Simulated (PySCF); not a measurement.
# triplet C6H14: levels of theory compared

Wanted: a comparison of 6 runs (U-wB97X/6-31G*, UB2PLYP/6-31G*, UB3LYP/6-31G*, UBHLYP/6-31G*, UCAM-B3LYP/6-31G*, UM06-2X/6-31G*) of triplet C6H14. Input form: a Python script.

The results are computed with PySCF 2.14.0.

**1. Starting point**

C6H14: 20 atoms, total charge 0, spin state triplet. SMILES of the parent species: `CCC(C)(C)C`. The shape is that of a GFN2-xTB optimisation. That shape belongs to the parent species and isn't relaxed for this state.

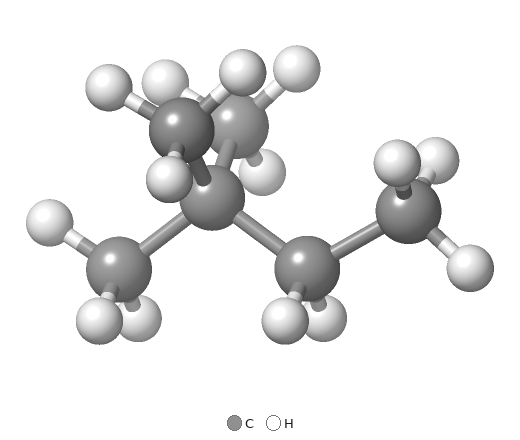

The structure, seen from a chosen angle (carbon grey, hydrogen white).

**2. The energy at U-wB97X/6-31G(d) (spherical functions) (run 1)**

input.py

```python
from pyscf import gto, dft

molecule = gto.M(
    atom='''
C       -0.709710      -1.415440      -1.463240
C        0.093410      -0.146900      -1.194940
C        0.158140       0.303250       0.275640
C        0.817480      -0.767720       1.147250
C       -1.240890       0.610010       0.815240
C        1.003750       1.580600       0.339950
H       -1.747400      -1.294770      -1.164650
H       -0.690830      -1.640790      -2.527540
H       -0.290390      -2.265970      -0.932780
H        1.115120      -0.300920      -1.551640
H       -0.336970       0.667460      -1.783540
H        0.200600      -1.660750       1.204190
H        1.790200      -1.043660       0.745390
H        0.959560      -0.393040       2.158820
H       -1.842540      -0.292810       0.879570
H       -1.752180       1.322150       0.170940
H       -1.172260       1.039500       1.812640
H        0.555080       2.368090      -0.261760
H        1.081580       1.937030       1.364620
H        2.008250       1.394690      -0.034180
''',
    spin=2,
    basis='6-31g*',
    max_memory=1860,
    charge=0,
    verbose=4,
)

mf = dft.UKS(molecule, xc='wb97x')
mf.conv_tol = 1e-10
mf.grids.level = 5
mf.kernel()
if not mf.converged:
    mf = mf.newton().run(mf.mo_coeff, mf.mo_occ)

energy = mf.e_tot
print('E(%s) = %.9f' % ('WB97X', energy))
```

On the command line:

```sh
$ OMP_NUM_THREADS=1 python input.py
```

What it wrote:

```text
PySCF version 2.14.0

[... 80 lines left out ...]
[... the frontier-level lines of each cycle are left out ...]
[... 17 lines left out ...]
[... 17 lines left out ...]
[... 17 lines left out ...]
[... 17 lines left out ...]
[... 17 lines left out ...]
[... 17 lines left out ...]
[... 17 lines left out ...]
[... 5 lines left out ...]

cycle= 25 E= -236.637975592833  delta_E= -1.51e-09  |g|= 3.5e-06  |ddm|= 0.000439


cycle= 26 E= -236.637975593391  delta_E= -5.59e-10  |g|= 2.68e-06  |ddm|= 0.000268


cycle= 27 E= -236.637975593555  delta_E= -1.64e-10  |g|= 2.34e-06  |ddm|= 0.000107


cycle= 28 E= -236.637975593624  delta_E= -6.9e-11  |g|= 2.21e-06  |ddm|= 4.03e-05


Extra cycle  E= -236.637975593658  delta_E= -3.37e-11  |g|= 2.13e-06  |ddm|= 1.36e-05
converged SCF energy = -236.637975593658  <S^2> = 2.0042686  2S+1 = 3.0028444
E(WB97X) = -236.637975594
```

Wall time 5.3 min (1 thread of Intel Xeon Platinum 8259CL at 2.50GHz (Skylake/Cascade Lake), shared host); peak memory 0.65 GiB.

**3. A single-point energy at UB2PLYP/6-31G(d) (spherical functions) (run 2)**

calc.py

```python
from pyscf import gto, dft, mp

mol = gto.Mole()
mol.atom = '''
C     -1.341158    -2.674794    -2.765123
C      0.176519    -0.277601    -2.258109
C      0.298841     0.573059     0.520884
C      1.544813    -1.450781     2.167988
C     -2.344942     1.152752     1.540580
C      1.896813     2.986901     0.642412
H     -3.302107    -2.446761    -2.200870
H     -1.305479    -3.100644    -4.776358
H     -0.548758    -4.282063    -1.762699
H      2.107271    -0.568656    -2.932175
H     -0.636781     1.261317    -3.370402
H      0.379079    -3.138363     2.275589
H      3.382988    -1.972232     1.408583
H      1.813306    -0.742738     4.079579
H     -3.481896    -0.553331     1.662146
H     -3.311140     2.498501     0.323030
H     -2.215250     1.964370     3.425393
H      1.048949     4.475042    -0.494655
H      2.043890     3.660456     2.578758
H      3.795042     2.635582    -0.064591
'''
mol.max_memory = 1860
mol.spin = 2
mol.basis = '6-31g*'
mol.unit = 'bohr'
mol.verbose = 3
mol.build()

mf = dft.UKS(mol, xc='0.53*HF + 0.47*B88, 0.73*LYP')
mf.conv_tol = 1e-10
mf.grids.level = 5
mf.kernel()
if not mf.converged:
    mf = mf.newton().run(mf.mo_coeff, mf.mo_occ)

pt = mp.MP2(mf, frozen=6).run()
e_tot = mf.e_tot + 0.27 * pt.e_corr
print('PT2 part  %.8f' % (0.27 * pt.e_corr))
print('Final energy', e_tot)
```

On the command line:

```sh
$ OMP_NUM_THREADS=1 python calc.py
```

What it wrote:

```text
WARN: HOMO 0.0631055358184485 >= LUMO -0.34835435513287

WARN: HOMO 0.0229228692819516 >= LUMO -0.25586605251252

WARN: HOMO 0.022056364218336 >= LUMO -0.227211681058393

WARN: HOMO 0.0181175436112908 >= LUMO -0.232764821390298

WARN: HOMO 0.0199280880722377 >= LUMO -0.224813319198175

WARN: HOMO 0.0193075902873376 >= LUMO -0.222973518039819

WARN: HOMO 0.0191687618496159 >= LUMO -0.221679084673663

WARN: HOMO 0.0191167979473135 >= LUMO -0.221524236023132

WARN: HOMO 0.0191254551373534 >= LUMO -0.221399641009524

WARN: HOMO 0.0191118711104887 >= LUMO -0.221339515630397

WARN: HOMO 0.019119787511491 >= LUMO -0.221305405814657

WARN: HOMO 0.0191310739623654 >= LUMO -0.221280365335738

WARN: HOMO 0.0191530164933713 >= LUMO -0.221263341565837

WARN: HOMO 0.0191942209628899 >= LUMO -0.221224247249585

WARN: HOMO 0.0192232499278022 >= LUMO -0.22123800940424

WARN: HOMO 0.0192475566256936 >= LUMO -0.221265211879709

WARN: HOMO 0.0192578159858408 >= LUMO -0.221294274956197

WARN: HOMO 0.0192618746645592 >= LUMO -0.221295644011043

WARN: HOMO 0.0192623944840364 >= LUMO -0.221298885177068

WARN: HOMO 0.0192633557204775 >= LUMO -0.221298364284744

WARN: HOMO 0.019263600440047 >= LUMO -0.221298380335502

WARN: HOMO 0.0192636986975256 >= LUMO -0.221299646475155

WARN: HOMO 0.019263848778011 >= LUMO -0.221299760089909

converged SCF energy = -236.11878822875  <S^2> = 2.0061382  2S+1 = 3.0040893
E(UMP2) = -237.121728869019  E_corr = -1.00294064026851
E(SCS-UMP2) = -237.105262018592  E_corr = -0.986473789842238
PT2 part  -0.27079397
Final energy -236.38958220162252
```

Run time: 2.5 min. Hardware: 1 thread of Intel Xeon Platinum 8259CL at 2.50GHz (Skylake/Cascade Lake), shared host; peak memory 0.65 GiB.

**4. A single-point energy at UB3LYP/6-31G(d) (spherical functions) (run 3)**

input.xyz

```xyz
20
C6H14
C     -0.709710    -1.415440    -1.463240
C      0.093410    -0.146900    -1.194940
C      0.158140     0.303250     0.275640
C      0.817480    -0.767720     1.147250
C     -1.240890     0.610010     0.815240
C      1.003750     1.580600     0.339950
H     -1.747400    -1.294770    -1.164650
H     -0.690830    -1.640790    -2.527540
H     -0.290390    -2.265970    -0.932780
H      1.115120    -0.300920    -1.551640
H     -0.336970     0.667460    -1.783540
H      0.200600    -1.660750     1.204190
H      1.790200    -1.043660     0.745390
H      0.959560    -0.393040     2.158820
H     -1.842540    -0.292810     0.879570
H     -1.752180     1.322150     0.170940
H     -1.172260     1.039500     1.812640
H      0.555080     2.368090    -0.261760
H      1.081580     1.937030     1.364620
H      2.008250     1.394690    -0.034180
```

job.py

```python
from pyscf import gto, dft

mol = gto.M(
    atom='input.xyz',
    max_memory=1860,
    spin=2,
    verbose=3,
    basis='6-31g*',
    charge=0,
)

mf = dft.UKS(mol)
mf.xc = 'b3lyp'
mf.grids.level = 5
mf.conv_tol = 1e-10
mf.kernel()
if not mf.converged:
    mf = mf.newton().run(mf.mo_coeff, mf.mo_occ)

e_final = mf.e_tot
print('E = %.10f Eh' % e_final)
```

On the command line:

```sh
$ OMP_NUM_THREADS=1 python job.py
```

What it wrote:

```text
WARN: HOMO 0.0181069306189903 >= LUMO -0.365432640366389

WARN: HOMO 0.0439863769525686 >= LUMO -0.253084631905751

WARN: HOMO 0.0250545327537663 >= LUMO -0.273812862257312

WARN: HOMO 0.0220184004794763 >= LUMO -0.281258536904542

WARN: HOMO 0.0226279421336484 >= LUMO -0.276947523110202

WARN: HOMO 0.0226104299363352 >= LUMO -0.276778141020014

WARN: HOMO 0.0225271472767683 >= LUMO -0.276704973428359

WARN: HOMO 0.022559769262541 >= LUMO -0.276482675611799

WARN: HOMO 0.0225418531445687 >= LUMO -0.276507814401839

WARN: HOMO 0.0225459565279493 >= LUMO -0.276491240796534

WARN: HOMO 0.0225467778332238 >= LUMO -0.276489008483948

WARN: HOMO 0.0225455070546996 >= LUMO -0.276489362063921

WARN: HOMO 0.022546422716164 >= LUMO -0.276487653367034

WARN: HOMO 0.0225460188059761 >= LUMO -0.276486955937929

WARN: HOMO 0.0225454058199324 >= LUMO -0.276487187768034

WARN: HOMO 0.0225446648853271 >= LUMO -0.276485258174115

WARN: HOMO 0.0225424554185616 >= LUMO -0.2764793587886

WARN: HOMO 0.0225397606792823 >= LUMO -0.276477078197841

WARN: HOMO 0.0225386849420808 >= LUMO -0.276475293555372

WARN: HOMO 0.0225379954369069 >= LUMO -0.276476569904542

WARN: HOMO 0.0225371368936895 >= LUMO -0.276475076529539

WARN: HOMO 0.0225365720666986 >= LUMO -0.276475486389625

WARN: HOMO 0.0225354833746683 >= LUMO -0.276474707584829

WARN: HOMO 0.0225343464014589 >= LUMO -0.276469367002267

WARN: HOMO 0.0225336991326555 >= LUMO -0.276469487639007

WARN: HOMO 0.022533766862471 >= LUMO -0.276469969086494

WARN: HOMO 0.022533799221689 >= LUMO -0.276469965435133

converged SCF energy = -236.736797191766  <S^2> = 2.0025458  2S+1 = 3.0016967
E = -236.7367971918 Eh
```

Run time: 3.1 min. Hardware: 1 thread of Intel Xeon Platinum 8259CL at 2.50GHz (Skylake/Cascade Lake), shared host; peak memory 0.65 GiB.

Runs 4 to 5 aren't shown in full; the table further down has their settings and results.

**5. A single-point energy at UM06-2X/6-31G(d) (spherical functions) (run 6)**

calc.py

```python
from pyscf import gto, dft

mol = gto.M(
    atom='''
C       -0.709710      -1.415440      -1.463240
C        0.093410      -0.146900      -1.194940
C        0.158140       0.303250       0.275640
C        0.817480      -0.767720       1.147250
C       -1.240890       0.610010       0.815240
C        1.003750       1.580600       0.339950
H       -1.747400      -1.294770      -1.164650
H       -0.690830      -1.640790      -2.527540
H       -0.290390      -2.265970      -0.932780
H        1.115120      -0.300920      -1.551640
H       -0.336970       0.667460      -1.783540
H        0.200600      -1.660750       1.204190
H        1.790200      -1.043660       0.745390
H        0.959560      -0.393040       2.158820
H       -1.842540      -0.292810       0.879570
H       -1.752180       1.322150       0.170940
H       -1.172260       1.039500       1.812640
H        0.555080       2.368090      -0.261760
H        1.081580       1.937030       1.364620
H        2.008250       1.394690      -0.034180
''',
    verbose=3,
    basis='6-31g*',
    spin=2,
    max_memory=1860,
    charge=0,
)

mf = dft.UKS(mol, xc='m06-2x')
mf.grids.level = 5
mf.conv_tol = 1e-10
mf.kernel()
if not mf.converged:
    mf = mf.newton().run(mf.mo_coeff, mf.mo_occ)

etot = mf.e_tot
print(f'total energy: {etot:.8f} hartree')
```

On the command line:

```sh
$ OMP_NUM_THREADS=1 python calc.py
```

What it wrote:

```text
WARN: HOMO 0.0459072411870207 >= LUMO -0.352222043329027

WARN: HOMO 0.00684861567337602 >= LUMO -0.26958190075083

WARN: HOMO 0.00406378647442773 >= LUMO -0.248094280181681

WARN: HOMO -2.01802756301106e-05 >= LUMO -0.256695659628459

WARN: HOMO 0.00159992970849121 >= LUMO -0.250570699032048

WARN: HOMO 0.00127887473137367 >= LUMO -0.250285822368981

WARN: HOMO 0.00104536811480305 >= LUMO -0.249590493752218

WARN: HOMO 0.00089973783206343 >= LUMO -0.249516326222445

WARN: HOMO 0.000869362413529196 >= LUMO -0.249458628011572

WARN: HOMO 0.000843944253940077 >= LUMO -0.249439190098005

WARN: HOMO 0.000834875301758853 >= LUMO -0.249428323245374

WARN: HOMO 0.000836195140079266 >= LUMO -0.249420761275709

WARN: HOMO 0.000844779475390744 >= LUMO -0.24941175836739

WARN: HOMO 0.000882157560326391 >= LUMO -0.249385970239337

WARN: HOMO 0.000921084283730611 >= LUMO -0.249345659475232

WARN: HOMO 0.00098923907135795 >= LUMO -0.249330443264656

WARN: HOMO 0.0010508032904184 >= LUMO -0.249347433464533

WARN: HOMO 0.00107818417018146 >= LUMO -0.249381502610421

WARN: HOMO 0.00109789849737707 >= LUMO -0.249410248512835

WARN: HOMO 0.00110987513841199 >= LUMO -0.249378320573803

WARN: HOMO 0.00111199632646874 >= LUMO -0.249418499299684

WARN: HOMO 0.0011117738039168 >= LUMO -0.249407131550157

WARN: HOMO 0.00111307608803912 >= LUMO -0.249407994812362

WARN: HOMO 0.001113249758395 >= LUMO -0.249410246513729

WARN: HOMO 0.00111303701558985 >= LUMO -0.249411553873288

WARN: HOMO 0.00111315675429147 >= LUMO -0.249411736578185

WARN: HOMO 0.00111310366935991 >= LUMO -0.249411844493463

WARN: HOMO 0.00111309059863451 >= LUMO -0.249411813519376

converged SCF energy = -236.583218176847  <S^2> = 2.0027905  2S+1 = 3.0018598
total energy: -236.58321818 hartree
```

Run time: 5.5 min. Hardware: 1 thread of Intel Xeon Platinum 8259CL at 2.50GHz (Skylake/Cascade Lake), shared host; peak memory 0.69 GiB.

**6. Overview of the runs**

```
run                                    level  frozen core orbitals  energy (Eh)  dipole moment (D)  HOMO energy (eV)   ⟨S²⟩  wall time
  1     U-wB97X/6-31G* (spherical functions)                     –  -236.637976               0.79             -0.44  2.004    5.3 min
  2     UB2PLYP/6-31G* (spherical functions)                     6  -236.389582               0.59              0.52  2.006    2.5 min
  3      UB3LYP/6-31G* (spherical functions)                     –  -236.736797               0.50              0.61  2.003    3.1 min
  4      UBHLYP/6-31G* (spherical functions)                     –  -236.546912               0.54              0.40  2.005    2.5 min
  5  UCAM-B3LYP/6-31G* (spherical functions)                     –  -236.558998               0.60             -0.03  2.004      6 min
  6     UM06-2X/6-31G* (spherical functions)                     –  -236.583218               0.54              0.03  2.003    5.5 min
```

**7. What came out**

| quantity | value |
| --- | --- |
| run 6: total energy | -236.58322 Eh |
| run 6: dipole moment | 0.54 D |
| run 6: HOMO energy (highest over α and β) | 0.03 eV |
| run 6: ⟨S²⟩ | 2.003 |

What this shows: The dipole moment runs from 0.50 D (UB3LYP/6-31G*) to 0.79 D (U-wB97X/6-31G*). Totals of different functionals can't be ranked against each other. All runs together took 25 min, the longest 6 min.
